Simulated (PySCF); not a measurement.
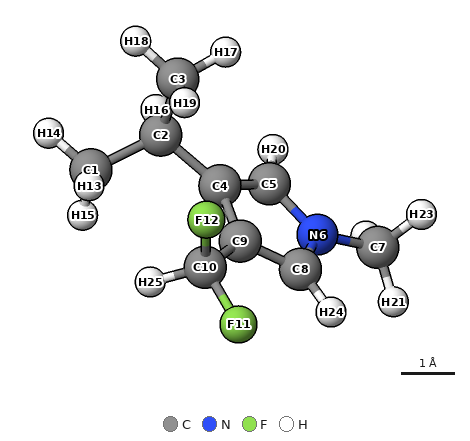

Fig. 1: The input geometry (ball-and-stick view, seen at a tilt; atoms are numbered from 1 in the order of the input). Bond lengths as drawn: C–C 1.37 to 1.53 Å, C–F 1.36 to 1.37 Å, C–H 1.07 to 1.10 Å and C–N 1.35 to 1.44 Å.

## C9H13F2N: NMR shielding calculation

The run: NMR shielding calculation of C9H13F2N, SMILES CC(C)c1cn(C)cc1C(F)F. Method and program: GIAO PBE0/6-31G* NMR shielding, non-relativistic, gas phase (PySCF 2.14.0).

The geometry comes from this level: GFN2-xTB. Figures and captions count atoms from 1; the log counts them from 0 in places.

**Output**
```
coarse grid: 21072 points
cycle   1  E = -604.4758735172  dE =  1.965e+00  |g| = 8.087e-01  |ddm| = 4.803e+00
cycle   2  E = -604.3925231991  dE =  8.335e-02  |g| = 1.078e+00  |ddm| = 1.648e+00
cycle   3  E = -604.6084091906  dE = -2.159e-01  |g| = 1.067e-01  |ddm| = 1.000e+00
cycle   4  E = -604.6105025513  dE = -2.093e-03  |g| = 5.122e-02  |ddm| = 1.440e-01
cycle   5  E = -604.6110355479  dE = -5.330e-04  |g| = 2.048e-02  |ddm| = 6.654e-02
cycle   6  E = -604.6111312869  dE = -9.574e-05  |g| = 3.343e-03  |ddm| = 2.301e-02
cycle   7  E = -604.6111334950  dE = -2.208e-06  |g| = 9.655e-04  |ddm| = 3.985e-03
final grid: 204912 points
cycle   8  E = -604.5362941480  dE = -6.385e-05  |g| = 1.149e-02  |ddm| = 4.050e-02
cycle   9  E = -604.5362828218  dE =  1.133e-05  |g| = 1.420e-02  |ddm| = 2.507e-02
cycle  10  E = -604.5363256136  dE = -4.279e-05  |g| = 1.515e-03  |ddm| = 1.378e-02
cycle  11  E = -604.5363260636  dE = -4.499e-07  |g| = 3.531e-04  |ddm| = 1.612e-03
cycle  12  E = -604.5363260855  dE = -2.190e-08  |g| = 1.993e-04  |ddm| = 5.201e-04
cycle  13  E = -604.5363260944  dE = -8.924e-09  |g| = 3.656e-05  |ddm| = 2.154e-04
cycle  14  E = -604.5363260947  dE = -2.824e-10  |g| = 1.386e-05  |ddm| = 5.216e-05
```

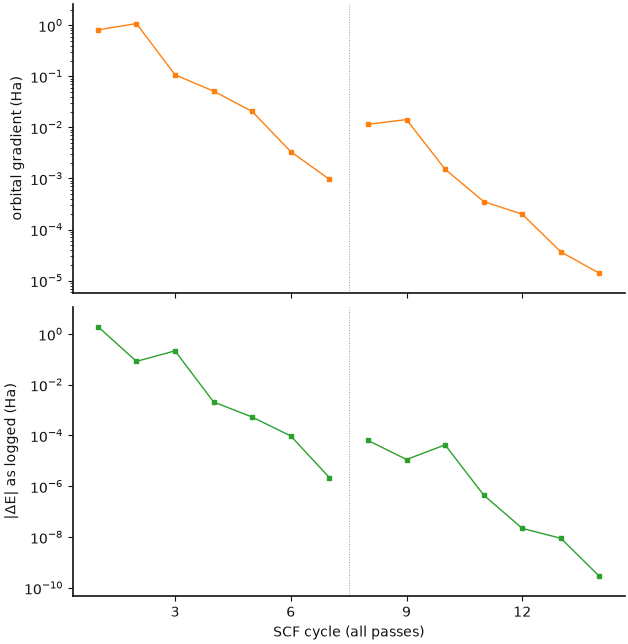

Fig. 2: Convergence of the self-consistent field: orbital gradient and size of the energy change against the SCF cycle. The dotted line marks the change from a coarse to the final integration grid. The first 7 cycles use a coarse grid, the final grid takes over at cycle 8, and the field converges after 14 cycles in all.

```
converged SCF energy = -604.5363260947

GIAO shielding tensors (ppm)
atom      isotropic    diamagn.    paramagn.     s11        s22        s33       span
  0 C      174.850     249.367     -74.517    160.437    170.134    193.978     33.541
  1 C      166.238     243.438     -77.200    160.058    165.293    173.362     13.304
  2 C      169.397     249.046     -79.649    153.781    162.129    192.280     38.499
  3 C       73.053     254.007    -180.954     13.097     46.633    159.430    146.333
  4 C       83.696     263.711    -180.015     23.855     97.269    129.964    106.109
  5 N      123.252     331.130    -207.877     36.354    129.268    204.135    167.781
  6 C      160.581     244.683     -84.102    139.006    144.930    197.808     58.802
  7 C       81.628     261.754    -180.126     21.550     83.229    140.106    118.556
  8 C       83.156     259.302    -176.146     32.505     67.178    149.784    117.278
  9 C       83.638     243.276    -159.638     63.032     82.646    105.235     42.203
 10 F      338.033     467.596    -129.563    242.761    368.002    403.336    160.575
 11 F      312.579     472.486    -159.907    212.492    346.107    379.137    166.645
 12 H       30.897      31.738      -0.841     26.695     31.044     34.953      8.258
 13 H       31.053      30.651       0.402     26.749     28.616     37.792     11.043
 14 H       31.170      30.929       0.242     27.414     29.389     36.707      9.293
 15 H       29.448      32.374      -2.926     24.905     28.948     34.491      9.586
 16 H       31.250      31.185       0.065     26.887     29.991     36.871      9.984
 17 H       31.255      30.926       0.329     27.264     28.384     38.117     10.852
 18 H       30.819      31.328      -0.509     25.988     31.684     34.783      8.795
 19 H       26.274      34.216      -7.942     22.449     27.013     29.359      6.910
 20 H       28.913      27.898       1.015     23.688     28.171     34.879     11.191
 21 H       28.901      28.226       0.675     23.737     28.037     34.928     11.191
 22 H       28.681      28.043       0.638     24.678     25.758     35.607     10.929
 23 H       25.890      32.120      -6.230     21.540     26.845     29.284      7.744
 24 H       25.139      29.468      -4.329     21.340     26.191     27.886      6.546
```

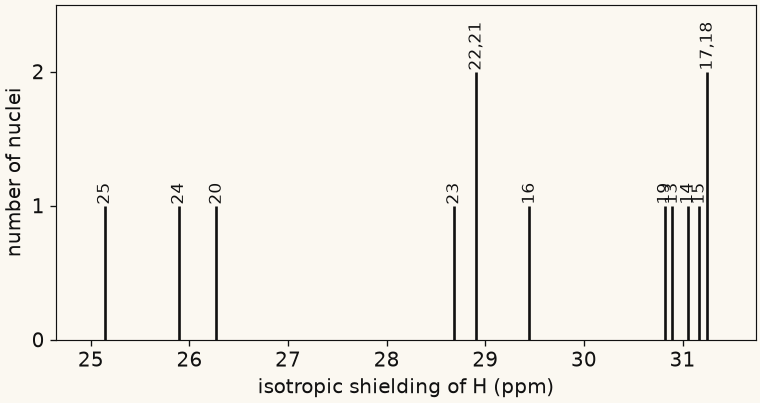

Fig. 3: Isotropic shieldings of the hydrogen nuclei in this fixed geometry, labelled by atom number; shielding grows to the right, so chemical shift grows to the left. The least shielded is H25 (25.1 ppm), the most shielded H18 (31.3 ppm).

This output came from the following input.

**The input**
```
{"job": {"xc": "PBE0", "basis": "6-31G*", "kind": "nmr", "pop": false}, "charge": 0, "multiplicity": 1}
C     -2.334940    -0.288127    -1.217843
C     -1.681683     0.394272    -0.015633
C     -2.212736    -0.203270     1.291133
C     -0.182423     0.332056    -0.038978
C      0.635416     1.395550     0.253166
N      1.934535     1.004133     0.198888
C      3.071116     1.834369     0.480193
C      1.975115    -0.309299    -0.112521
C      0.687065    -0.766056    -0.275546
C      0.345914    -2.165471    -0.652609
F      1.470269    -2.894872    -0.880305
F     -0.318297    -2.826198     0.341782
H     -2.287027    -1.369161    -1.120234
H     -3.383898    -0.005818    -1.276467
H     -1.846252     0.008897    -2.143520
H     -1.950411     1.457186    -0.039823
H     -1.796205     0.325289     2.145600
H     -3.297033    -0.124626     1.327533
H     -1.937596    -1.251479     1.367960
H      0.369668     2.406767     0.491820
H      3.943918     1.455406    -0.050203
H      2.872847     2.855653     0.155098
H      3.290996     1.846175     1.551819
H      2.898663    -0.843610    -0.214345
H     -0.277956    -2.243619    -1.557830
```

The first line tells a small driver script what to run in PySCF; the rest is the geometry in Å.

Run as:
```bash
OMP_NUM_THREADS=1 python <driver script> task.json out
```

**Summary**

| quantity | value |
| --- | --- |
| outcome | converged |
| total energy | −604.536326 hartree |
| HOMO | −5.96 eV |
| LUMO | 1.16 eV |
| dipole moment | 3.76 D |
| isotropic shielding, C | 73.1 to 174.8 ppm |
| isotropic shielding, N | 123.3 ppm |
| isotropic shielding, F | 312.6 to 338.0 ppm |
| isotropic shielding, H | 25.1 to 31.3 ppm |
| hardware | 1 CPU thread, shared host |
| wall time | 46 s |
| peak memory | 0.95 GiB |

Hardware: one thread of Intel Xeon Platinum 8488C. The machine was shared with other jobs.
